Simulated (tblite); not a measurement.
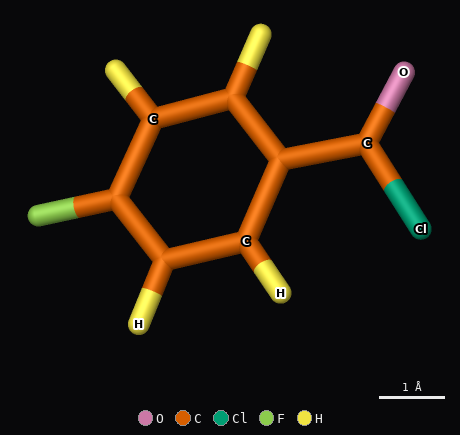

C7H4ClFO, before the relaxation. Style: stick. Shown at a tilt.

Theory: GFN2-xTB geometry optimisation, gas phase in tblite.

```xyz
14

O     2.9228    1.3563   -0.3260
C     2.3124    0.2884   -0.0669
Cl    3.2868   -1.1622    0.3182
C     0.8611    0.1666   -0.0445
C     0.3048   -1.0711    0.2785
C    -1.0722   -1.2375    0.3011
C    -1.9269   -0.1786    0.0267
F    -3.2525   -0.3191    0.0613
C    -1.3397    1.0284   -0.2714
C     0.0150    1.2305   -0.3091
H     0.9214   -1.9471    0.4956
H    -1.4859   -2.2124    0.5486
H    -2.0011    1.8628   -0.4772
H     0.4533    2.1945   -0.5570
```

### What does the optimiser find from here?

The atom that moves furthest after the best rigid fit is Cl3 (0.087 Å). Largest moves by element: Cl 0.087 Å, O 0.073 Å, C 0.064 Å, H 0.062 Å, F 0.041 Å. Among the contacts that change: O1–C2 1.257 → 1.190 Å, C2–Cl3 1.789 → 1.772 Å, C4–C10 1.385 → 1.400 Å, C7–C9 1.375 → 1.386 Å. Bond angles that change, for instance: C2–C4–C10 122.8° → 116.6°, C2–C4–C5 118.4° → 123.7°, C6–C7–C9 116.7° → 122.0°. The energy falls by 0.301 eV in 23 geometry steps. The run took 0.18 s on 1 thread of Arm Neoverse V1, with other jobs on the host.

History of the run:

| step | E − E(0), eV |
| --- | --- |
| 0 | 0.0000 |
| 1 | -0.0847 |
| 2 | -0.2418 |
| 3 | -0.2614 |
| 4 | -0.2769 |
| 5 | -0.2826 |
| 6 | -0.2864 |
| 7 | -0.2885 |
| 8 | -0.2916 |
| 9 | -0.2937 |
| 10 | -0.2953 |
| 11 | -0.2965 |
| 12 | -0.2977 |
| 13 | -0.2987 |
| 14 | -0.2993 |
| 15 | -0.2998 |
| 16 | -0.3004 |
| 17 | -0.3009 |
| 18 | -0.3010 |
| 19 | -0.3011 |
| 20 | -0.3012 |
| 21 | -0.3012 |
| 22 | -0.3012 |
| 23 | -0.3012 |

Final geometry:

```xyz
14

O     2.8511    1.3687   -0.3331
C     2.3053    0.3435   -0.0749
Cl    3.2958   -1.0786    0.2948
C     0.8601    0.1065   -0.0234
C     0.2884   -1.1281    0.2848
C    -1.0846   -1.2691    0.3123
C    -1.8789   -0.1688    0.0301
F    -3.2129   -0.3072    0.0576
C    -1.3374    1.0693   -0.2794
C     0.0349    1.2014   -0.3049
H     0.9208   -1.9741    0.5019
H    -1.5465   -2.2147    0.5479
H    -1.9894    1.9012   -0.4936
H     0.4927    2.1496   -0.5421
```

The end point in the same view:

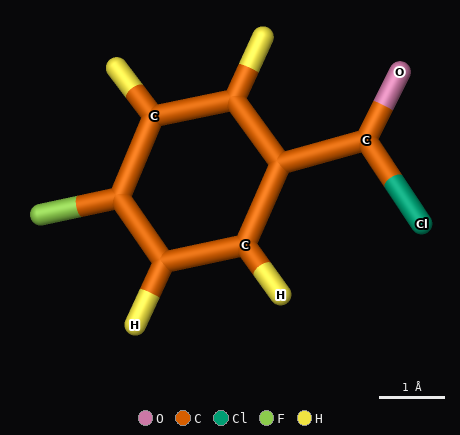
